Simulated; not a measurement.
# Scatterers in a linear Y chain, part 5 of 7

Which defect blocks the current most, and in which spin?

DFT PBEsol, plane waves, PAW; relaxation of a chain's period (the session's first sound run).

So far, transmission at the energy nearest the Fermi level, one spin: step 5 (transmission between the leads, 13 atoms, spin none, defect S placed at the …) 2.53; step 7 (transmission, 12 atoms, spin none, defect one atom moved sideways, not relaxed) 3.99.

**9. Relaxing the junction, 14 atoms, spin collinear, defect CO placed at the side, top site**

This step: DFT PBEsol, plane waves, PAW; relaxation of a junction in a chain, ends held.

System of this step: linear Y chain, CO placed at the side, top site. The cell holds 14 atoms: 12 Y, 1 C and 1 O. Cell: a = 7.500 Å, b = 7.500 Å, c = 35.014 Å, α = 90.0°, β = 90.0°, γ = 90.0°. Regions: held atoms, 7 atoms (7 Y); free atoms, 7 atoms (5 Y, 1 C and 1 O). Vacuum lies along a and b. The structure's axis is c.

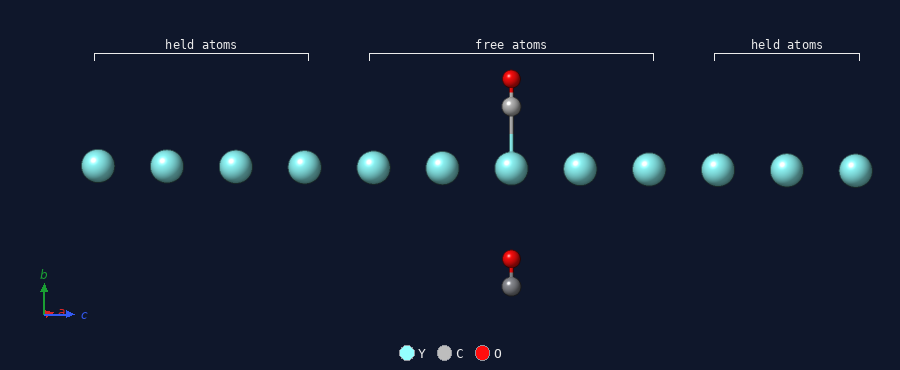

The cell of this step (yttrium teal, carbon light grey, oxygen red). Some periodic images of atoms are drawn too.

7 atoms at the defect are free to relax, while 7 stay where the perfect chain has them, so that the ends still repeat as a lead.

input.yaml

```yaml
crystal:
  lattice:
    - [7.5, 0.0, 0.0]
    - [0.0, 7.5, 0.0]
    - [0.0, 0.0, 35.0136433965]
  atoms:
    - { symbol: "Y", position: [0.5, 0.5, 0.0] }
    - { symbol: "Y", position: [0.5, 0.5, 0.083333333] }
    - { symbol: "Y", position: [0.5, 0.5, 0.166666667] }
    - { symbol: "Y", position: [0.5, 0.5, 0.25] }
    - { symbol: "Y", position: [0.5, 0.5, 0.333333333] }
    - { symbol: "Y", position: [0.5, 0.5, 0.416666667] }
    - { symbol: "Y", position: [0.5, 0.5, 0.5] }
    - { symbol: "Y", position: [0.5, 0.5, 0.583333333] }
    - { symbol: "Y", position: [0.5, 0.5, 0.666666667] }
    - { symbol: "Y", position: [0.5, 0.5, 0.75] }
    - { symbol: "Y", position: [0.5, 0.5, 0.833333333] }
    - { symbol: "Y", position: [0.5, 0.5, 0.916666667] }
    - { symbol: C, position: [0.5, 0.844026667, 0.5] }
    - { symbol: O, position: [0.5, 0.99736, 0.5], spin: 0.3 }
magnetization:
  spin_polarized: true
kpoints:
  mp_grid: { grid: [1, 1, 2] }
scf:
  occupations: { method: fermi_dirac, width: 0.05 }
hamiltonian:
  xc: pbesol
relax:
  constraints: [{ sites: [0, 1, 2, 3, 9, 10, 11] }]
  f_tol: 0.03
  max_steps: 40
```

Started as:

```console
$ dft run input.yaml --threads 4 --pin off --max-ram 8192MiB --backend cpu --events-out ev --progress --plain --runs-dir out
```

Numbers of over 12 decimals in the logs are rounded to 6 here.

Output:

```text
[...]
Crystal: 14 atoms, lattice volume = 1969.517 Å³
Basis set: ecut = 420 eV, 38549 PW (Γ), exchange–correlation on 108×108×480 points (8 copies of the dense FFT grid, shifted against one another)
Bands: 86, of which v1, the nominal top of the filled ones, is band 71 counted from 1 (70 counted from 0)
Symmetry: 4 space group operations
[...]
k-points: 2
[...]
Starting moments: Σ|m| = 0.3 μB on 1 of 14 sites
[...]
SCF iter   1: F=—  HF=-46317.468563 eV  |F-HF|=—  |Δ(HF+E_count)|=         —  Δρ=1.36e-2 (↑1.32e-2 ↓1.36e-2)  dr2=3.28e1  dr2_m=5.49e-2  M=0.021 μB ∫|m|=0.122 μB  β_m=0.30  ethr=3.10e-3  ⟨swp⟩=6.8  Hψ=1449  notcnv=0
[...]
SCF iter  44: F=-46311.580836 eV  HF=-46311.580836 eV  |F-HF|=1.95e-7  |Δ(HF+E_count)|=   3.37e-6  Δρ=4.02e-6 (↑4.02e-6 ↓3.06e-6)  dr2=7.99e-7  dr2_m=1.98e-7  M=-0.283 μB ∫|m|=6.747 μB  ethr=5.48e-11  ⟨swp⟩=5.0  Hψ=909  notcnv=0
at 17 of the mixer's solves, the last at iteration 35, it left a direction of its history that read negative out of its fit and stepped the other way along it
SCF 1 converged in 44 iterations: F = -46311.580836 eV  dr2 = 7.99e-7
[...]
relax step   1: F+E_penalty+E_count = -46311.58083560 eV  Δ(F+E_penalty+E_count) = +0.000e0 eV  max|allowed force component| = 2.098e0 eV/Å  Δτ_max = 0.0000 Å  (44 SCF iters, dr2 threshold 2.25e-5 eV, accepted)
[...]
Starting moments: Σ|m| = 0.3 μB on 1 of 14 sites; this step starts from the density that it was given
[...]
SCF iter   1: F=—  HF=-46312.143800 eV  |F-HF|=—  |Δ(HF+E_count)|=         —  Δρ=5.88e-3 (↑5.88e-3 ↓4.16e-3)  dr2=9.41e0  dr2_m=5.06e-2  M=0.210 μB ∫|m|=7.035 μB  β_m=0.30  ethr=3.10e-3  ⟨swp⟩=6.0  Hψ=968  notcnv=0
[...]
SCF iter  10: F=-46311.786925 eV  HF=-46311.786950 eV  |F-HF|=2.48e-5  |Δ(HF+E_count)|=   7.31e-5  Δρ=1.38e-5 (↑1.20e-5 ↓1.38e-5)  dr2=3.15e-5  dr2_m=6.92e-7  M=0.560 μB ∫|m|=7.606 μB  ethr=2.86e-8  ⟨swp⟩=3.0  Hψ=1210  notcnv=0
SCF 2 converged in 10 iterations: F = -46311.786925 eV  dr2 = 3.15e-5
relax step   2: F+E_penalty+E_count = -46311.78692501 eV  Δ(F+E_penalty+E_count) = -2.061e-1 eV  max|allowed force component| = 1.219e0 eV/Å  Δτ_max = 0.1945 Å  (10 SCF iters, dr2 threshold 1.00e-4 eV, accepted)
[...]
SCF iter  11: F=-46312.056367 eV  HF=-46312.056376 eV  |F-HF|=9.13e-6  |Δ(HF+E_count)|=   1.34e-5  Δρ=8.65e-6 (↑8.00e-6 ↓8.65e-6)  dr2=1.20e-5  dr2_m=9.29e-7  M=0.325 μB ∫|m|=8.162 μB  ethr=6.85e-9  ⟨swp⟩=2.0  Hψ=1163  notcnv=0
SCF 3 converged in 11 iterations: F = -46312.056367 eV  dr2 = 1.20e-5
relax step   3: F+E_penalty+E_count = -46312.05636701 eV  Δ(F+E_penalty+E_count) = -2.694e-1 eV  max|allowed force component| = 5.121e-1 eV/Å  Δτ_max = 0.1951 Å  (11 SCF iters, dr2 threshold 9.29e-5 eV, accepted)
[... from here on, the SCF cycles and remarks between the steps are left out ...]
relax step   4: F+E_penalty+E_count = -46312.34607972 eV  Δ(F+E_penalty+E_count) = -2.897e-1 eV  max|allowed force component| = 5.831e-1 eV/Å  Δτ_max = 0.1951 Å  (9 SCF iters, dr2 threshold 4.63e-5 eV, accepted)
relax step   5: F+E_penalty+E_count = -46312.67409445 eV  Δ(F+E_penalty+E_count) = -3.280e-1 eV  max|allowed force component| = 7.301e-1 eV/Å  Δτ_max = 0.1950 Å  (9 SCF iters, dr2 threshold 6.00e-5 eV, accepted)
relax step   6: F+E_penalty+E_count = -46313.03676864 eV  Δ(F+E_penalty+E_count) = -3.627e-1 eV  max|allowed force component| = 1.037e0 eV/Å  Δτ_max = 0.1939 Å  (9 SCF iters, dr2 threshold 1.00e-4 eV, accepted)
relax step   7: F+E_penalty+E_count = -46313.37268904 eV  Δ(F+E_penalty+E_count) = -3.359e-1 eV  max|allowed force component| = 7.315e-1 eV/Å  Δτ_max = 0.1948 Å  (14 SCF iters, dr2 threshold 1.00e-4 eV, accepted)
relax step   8: F+E_penalty+E_count = -46313.83879503 eV  Δ(F+E_penalty+E_count) = -4.661e-1 eV  max|allowed force component| = 1.215e0 eV/Å  Δτ_max = 0.1952 Å  (19 SCF iters, dr2 threshold 1.00e-4 eV, accepted)
relax step   9: F+E_penalty+E_count = -46314.44385125 eV  Δ(F+E_penalty+E_count) = -6.051e-1 eV  max|allowed force component| = 8.889e-1 eV/Å  Δτ_max = 0.1950 Å  (49 SCF iters, dr2 threshold 1.00e-4 eV, accepted)
relax step  10: F+E_penalty+E_count = -46315.07473364 eV  Δ(F+E_penalty+E_count) = -6.309e-1 eV  max|allowed force component| = 1.223e0 eV/Å  Δτ_max = 0.1950 Å  (13 SCF iters, dr2 threshold 1.00e-4 eV, accepted)
relax step  11: F+E_penalty+E_count = -46315.44802945 eV  Δ(F+E_penalty+E_count) = -3.733e-1 eV  max|allowed force component| = 1.307e0 eV/Å  Δτ_max = 0.1950 Å  (11 SCF iters, dr2 threshold 1.00e-4 eV, accepted)
relax step  12: F+E_penalty+E_count = -46315.42124800 eV  Δ(F+E_penalty+E_count) = +2.678e-2 eV  max|allowed force component| = 1.864e0 eV/Å  Δτ_max = 0.1925 Å  (11 SCF iters, dr2 threshold 1.00e-4 eV, rejected (line search))
relax step  13: F+E_penalty+E_count = -46315.51035718 eV  Δ(F+E_penalty+E_count) = -6.233e-2 eV  max|allowed force component| = 4.817e-1 eV/Å  Δτ_max = 0.0938 Å  (18 SCF iters, accepted)
relax step  14: F+E_penalty+E_count = -46315.54381991 eV  Δ(F+E_penalty+E_count) = -3.346e-2 eV  max|allowed force component| = 1.915e-1 eV/Å  Δτ_max = 0.0974 Å  (9 SCF iters, dr2 threshold 3.15e-5 eV, accepted)
relax step  15: F+E_penalty+E_count = -46315.56107514 eV  Δ(F+E_penalty+E_count) = -1.726e-2 eV  max|allowed force component| = 6.849e-2 eV/Å  Δτ_max = 0.1500 Å  (12 SCF iters, dr2 threshold 4.98e-6 eV, accepted)
relax step  16: F+E_penalty+E_count = -46315.57542717 eV  Δ(F+E_penalty+E_count) = -1.435e-2 eV  max|allowed force component| = 5.088e-2 eV/Å  Δτ_max = 0.1951 Å  (17 SCF iters, accepted)
relax step  17: F+E_penalty+E_count = -46315.58323705 eV  Δ(F+E_penalty+E_count) = -7.810e-3 eV  max|allowed force component| = 8.309e-2 eV/Å  Δτ_max = 0.1954 Å  (17 SCF iters, accepted)
relax step  18: F+E_penalty+E_count = -46315.58895376 eV  Δ(F+E_penalty+E_count) = -5.717e-3 eV  max|allowed force component| = 5.053e-2 eV/Å  Δτ_max = 0.1951 Å  (12 SCF iters, dr2 threshold 3.81e-6 eV, accepted)
relax step  19: F+E_penalty+E_count = -46315.59481931 eV  Δ(F+E_penalty+E_count) = -5.866e-3 eV  max|allowed force component| = 2.410e-2 eV/Å  Δτ_max = 0.1967 Å  (14 SCF iters, dr2 threshold 9.45e-7 eV, accepted)
relax step  20: F+E_penalty+E_count = -46315.59481957 eV  Δ(F+E_penalty+E_count) = -2.637e-7 eV  max|allowed force component| = 2.395e-2 eV/Å  Δτ_max = 0.0000 Å  (4 SCF iters, accepted)
relax step  21: F+E_penalty+E_count = -46315.59846483 eV  Δ(F+E_penalty+E_count) = -3.645e-3 eV  max|allowed force component| = 7.834e-3 eV/Å  Δτ_max = 0.1950 Å  (17 SCF iters, accepted)
relax step  22: F+E_penalty+E_count = -46315.59964776 eV  Δ(F+E_penalty+E_count) = -1.183e-3 eV  max|allowed force component| = 1.347e-2 eV/Å  Δτ_max = 0.1950 Å  (16 SCF iters, accepted)
SCF iter   1: F=—  HF=-46315.648852 eV  |F-HF|=—  |Δ(HF+E_count)|=         —  Δρ=1.87e-3 (↑1.77e-3 ↓1.87e-3)  dr2=2.16e-1  dr2_m=2.31e-3  M=-2.285 μB ∫|m|=7.944 μB  β_m=0.30  ethr=1.44e-3  ⟨swp⟩=4.0  Hψ=603  notcnv=0
[...]
SCF iter  14: F=-46315.599795 eV  HF=-46315.599795 eV  |F-HF|=5.68e-9  |Δ(HF+E_count)|=   4.00e-8  Δρ=2.83e-7 (↑2.45e-7 ↓2.83e-7)  dr2=1.31e-8  dr2_m=8.63e-10  M=-2.251 μB ∫|m|=7.909 μB  ethr=2.81e-11  ⟨swp⟩=3.0  Hψ=1462  notcnv=0
SCF 23 converged in 14 iterations: F = -46315.599795 eV  dr2 = 1.31e-8
relax step  23: F+E_penalty+E_count = -46315.59979513 eV  Δ(F+E_penalty+E_count) = -1.474e-4 eV  max|allowed force component| = 1.027e-2 eV/Å  Δτ_max = 0.0883 Å  (14 SCF iters, accepted)
an SCF from antiferromagnetic starting moments (-0.38, 0.00, -0.49, 0.30, 0.60, 0.00, 0.00, 0.00, -0.60, -0.30, 0.49, 0.00, 0.00, 0.30 Bohr magnetons, atom by atom) was not made, so that it is not known whether that order lies lower: the deck asks for what bars it, or types moments that do (magnetization.spin_polarized, in the input reference, names some of the keys), or the run goes by scf.lower_state_search: light, the default, which as a rule tries one only behind a close that has lost an order of both signs, or on which an open d or half-filled 4f shell of a PAW file has lost a moment that was set nearer to Hund's than to what is left; [rest of the remark cut]
SCF converged after 14 iterations
Magnetization: -2.2509 μB (69.8746 up, 72.1254 down)
Absolute magnetization: 7.9143 μB (∫|ρ↑−ρ↓|, with the PAW one-centre terms)
[...]
Per-site moments (μB) at R_I (Å): [(-0.350199, 1.203594), (0.115865, 1.203594), (0.461266, 1.203594), (-0.275617, 1.179057), (-0.548747, 1.179057), (-0.025075, 0.914477), (-0.00293603, 0.851892), (-0.025075, 0.914477), (-0.548747, 1.179057), (-0.275617, 1.179057), (0.461266, 1.203594), (0.115865, 1.203594), (0.00129963, 0.580500), (-0.000710069, 0.580500)]
Free energy (F): -46315.599795 eV
[...]
Internal energy: -46315.419241 eV  (E = F + TS)
E sigma→0 (E₀):  -46315.509518 eV
Entropy (-TS):   -0.180554 eV (-12.897 meV/atom)
Fermi energy:    -0.281025 eV
[...]
--- Forces (eV/Å), atoms counted from 1 ---
  atom   1  Y      0.00000000     0.00721701     0.00000000
  atom   2  Y      0.00000000    -0.00756319     0.00326830
  atom   3  Y      0.00000000     0.00205404    -0.22189462
  atom   4  Y      0.00000000     0.00132037     0.44475238
  atom   5  Y      0.00000000     0.00150354     0.01026652
  atom   6  Y      0.00000000    -0.00172095    -0.00245803
  atom   7  Y      0.00000000    -0.00010914     0.00000000
  atom   8  Y      0.00000000    -0.00172095     0.00245803
  atom   9  Y      0.00000000     0.00150354    -0.01026652
  atom  10  Y      0.00000000     0.00132037    -0.44475238
  atom  11  Y      0.00000000     0.00205404     0.22189462
  atom  12  Y      0.00000000    -0.00756319    -0.00326830
  atom  13  C      0.00000000     0.00888734     0.00000000
  atom  14  O      0.00000000    -0.00717971     0.00000000
  max |Σ_I F_I| component: 3.14e-6 eV/Å
--- Relaxed structure (23 steps of the walk, 22 accepted, 0 SCFs on fresh bases) ---
  F+E_penalty+E_count = -46315.59979513 eV   max|allowed force component| = 1.027e-2 eV/Å
  atoms:
    - { symbol: Y, position: [0.5, 0.5, 0.0] }
    - { symbol: Y, position: [0.5, 0.5, 0.083333333] }
    - { symbol: Y, position: [0.5, 0.5, 0.166666667] }
    - { symbol: Y, position: [0.5, 0.5, 0.25] }
    - { symbol: Y, position: [0.5, 0.507991, 0.331617] }
    - { symbol: Y, position: [0.5, 0.527456, 0.439790] }
    - { symbol: Y, position: [0.5, 0.155899, 0.5] }
    - { symbol: Y, position: [0.5, 0.527456, 0.560210] }
    - { symbol: Y, position: [0.5, 0.507991, 0.668383] }
    - { symbol: Y, position: [0.5, 0.5, 0.75] }
    - { symbol: Y, position: [0.5, 0.5, 0.833333333] }
    - { symbol: Y, position: [0.5, 0.5, 0.916666667] }
    - { symbol: C, position: [0.5, 0.431258, 0.5] }
    - { symbol: O, position: [0.5, 0.618895, 0.5] }
```

Elapsed: 6.7 min, on 4 threads of Intel Xeon Platinum 8488C (Sapphire Rapids), shared host; peak memory 3.4 GiB.

Step by step (22 of 23):

```tsv
step	energy less that of the first step (eV)	largest force component (eV/Å)
1	0.0000	2.0976
2	-0.2061	1.2193
3	-0.4755	0.5121
4	-0.7652	0.5831
5	-1.0933	0.7301
6	-1.4559	1.0374
7	-1.7919	0.7315
8	-2.2580	1.2148
9	-2.8630	0.8889
10	-3.4939	1.2232
11	-3.8672	1.3074
13	-3.9295	0.4817
14	-3.9630	0.1915
15	-3.9802	0.0685
16	-3.9946	0.0509
17	-4.0024	0.0831
18	-4.0081	0.0505
19	-4.0140	0.0241
20	-4.0140	0.0240
21	-4.0176	0.0078
22	-4.0188	0.0135
23	-4.0190	0.0103
```

Relaxation step 12 was tried and not accepted.

Forces are held to the 4 operations that the run works with; a distortion that breaks them can't arise in this run.

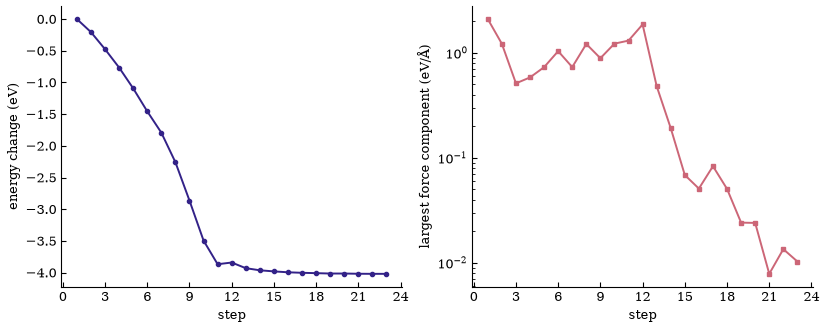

Energy and largest force along the relaxation.

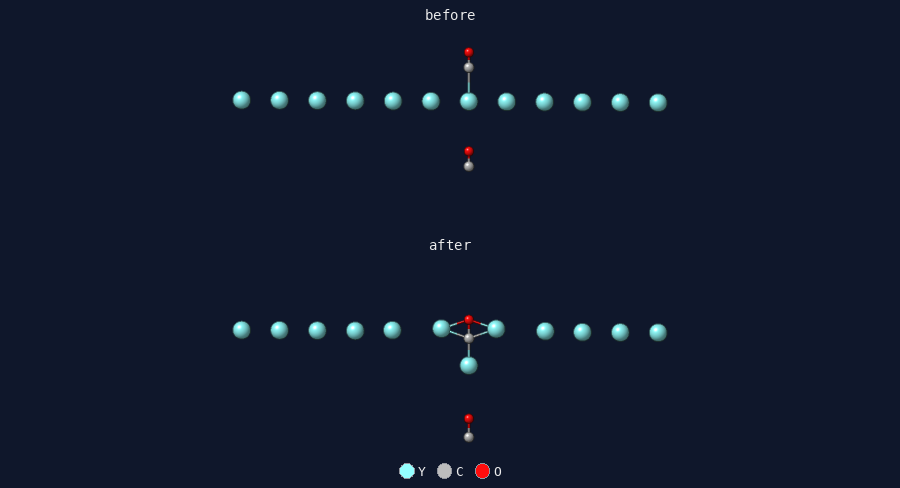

Before and after, at one scale.

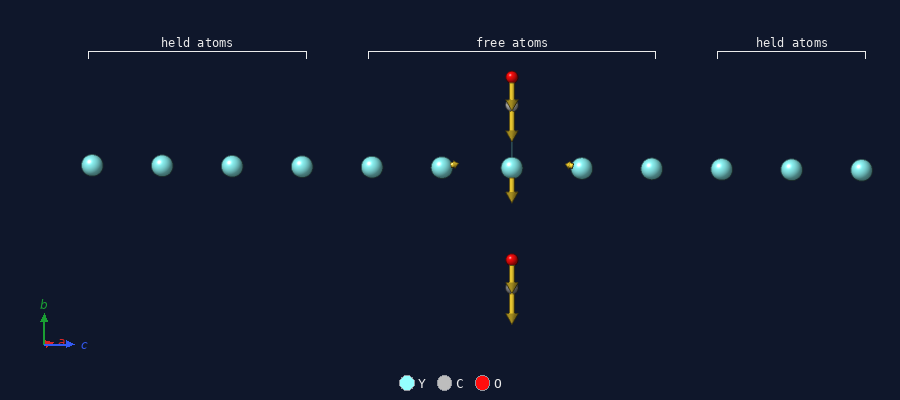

Displacements in the relaxation, scaled; the longest in the cell stands for 3.10 Å. Some periodic images of atoms are drawn too.

The atoms that moved most (Å):

```tsv
atom	dx	dy	dz	length
C13	0.000	-3.096	0.000	3.096
O14	0.000	-2.838	0.000	2.838
Y7	0.000	-2.581	0.000	2.581
Y6	0.000	0.206	0.810	0.835
Y8	0.000	0.206	-0.810	0.835
Y9	0.000	0.060	0.060	0.085
Y5	0.000	0.060	-0.060	0.085
```

Final coordinates:

```
Y C O
1.0
     7.50000    0.00000    0.00000
     0.00000    7.50000    0.00000
     0.00000    0.00000   35.01364
Y C O
12 1 1
Direct
  0.50000 0.50000 0.00000
  0.50000 0.50000 0.08333
  0.50000 0.50000 0.16667
  0.50000 0.50000 0.25000
  0.50000 0.50799 0.33162
  0.50000 0.52746 0.43979
  0.50000 0.15590 0.50000
  0.50000 0.52746 0.56021
  0.50000 0.50799 0.66838
  0.50000 0.50000 0.75000
  0.50000 0.50000 0.83333
  0.50000 0.50000 0.91667
  0.50000 0.43126 0.50000
  0.50000 0.61889 0.50000
```

Numbers from this step:

```yaml
energy_at_zero_smearing: -46315.5095 eV
total_moment: -2.251 μB
absolute_moment: 7.914 μB
```

Site moment by atom:

```tsv
atom	site moment (μB)
Y1	-0.350
Y2	0.116
Y3	0.461
Y4	-0.276
Y5	-0.549
Y6	-0.025
Y7	-0.003
Y8	-0.025
Y9	-0.549
Y10	-0.276
Y11	0.461
Y12	0.116
C13	0.001
O14	-0.001
```

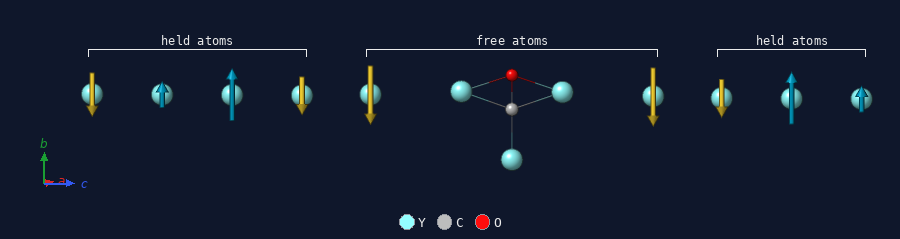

Site moment as arrows, the longest 0.549 μB. Up and down stand for the sign. Arrows give size and sign along the axis of quantisation, drawn up and down the page. Each arrow also spans its atom, so small moments look longer than they are. The two directions have two colours.

The largest force component on a free atom ends at 0.010 eV/Å, under the limit of 0.03. C ends nearest to O at 1.41 Å, Y at 2.07 Å, Y at 2.23 Å and Y at 2.23 Å. 3 atoms of the wire itself, hydrogen apart, moved by over 0.45 Å, up to 2.58 Å.

(Continued in part 6 of 7.)

[Logs are printed without paths, hosts, clocks, repeated set-up lines and the standing remarks that a program may print on its own settings, such as how far it seeks lower states.]

[Hosts, paths, dates, database ids (printed as entryN), source tags and the programs' standing remarks are cut or masked in the printed files.]
